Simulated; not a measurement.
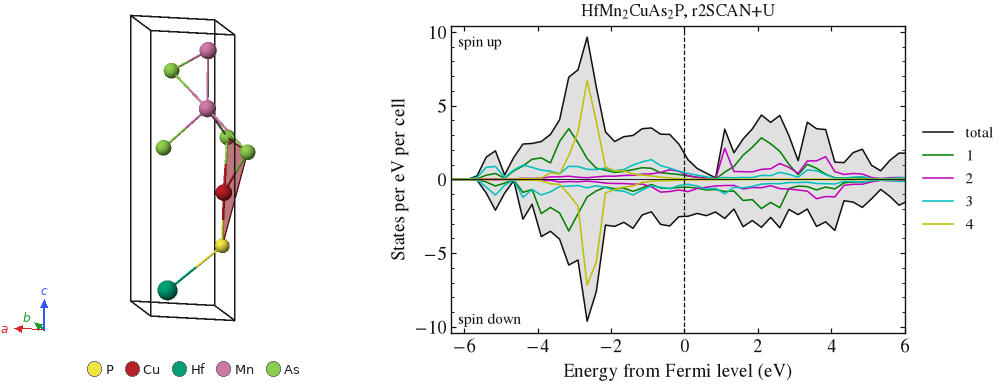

Density of states, beside the structure. Energies are counted from the Fermi level. The partial curves are projected on Löwdin-orthogonalised atomic shells. Spin-down states are drawn negative.

The material is HfMn2CuAs2P (interface cell), 7 atoms in the cell.

Computed with an electronic-structure code: DFT with r2SCAN, PAW plane waves, Ueff = 3.05 eV on Cu d, spin-polarised, 5×5×2 k mesh, 500 eV cutoff.

**The numbered curves are projections. Which is which? The candidates: As 4p, Cu 3d, Hf 5d, Mn 3d.**

1 is Mn 3d; 2 is Hf 5d; 3 is As 4p; 4 is Cu 3d.

**Metal or insulator, and how many states lie at the Fermi level?**

It is a metal. The density of states at the Fermi level is about 4.4 per eV and cell (mean within 0.25 eV), or 0.63 per atom.

The atoms aren't at rest in this cell (largest force 3.1 eV/Å), so the relaxed material can differ. Some starting moments didn't survive the run. Spin-orbit coupling is left out, which matters for Hf.

Cost: the run behind this (7 atoms in its input) took 2.3 min on one thread (processor not recorded). Command: `dft run input.yaml --threads 1 --pin off --max-ram 2560MiB --backend cpu --events-out ev --progress --plain --runs-dir out`. The program was a development build.
